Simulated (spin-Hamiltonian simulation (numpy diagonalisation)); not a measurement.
# Energy levels of a carbon triplet in a magnetic field

Levels of a spin Hamiltonian for a carbon centre with spin 1 with the field along z. Spin S = 1; g = 2.0029; no zero-field splitting.

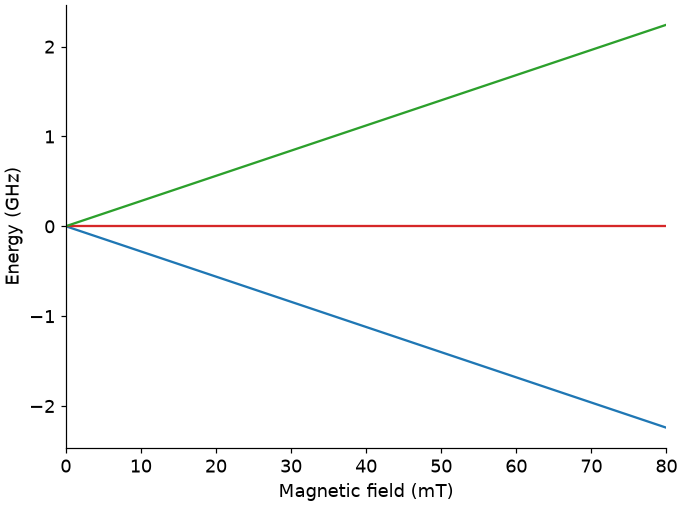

The diagram has 3 levels: 2S + 1 = 3 for the electron spin; the nucleus is left out. At zero field they coincide.

Values given without a source come from calculations.
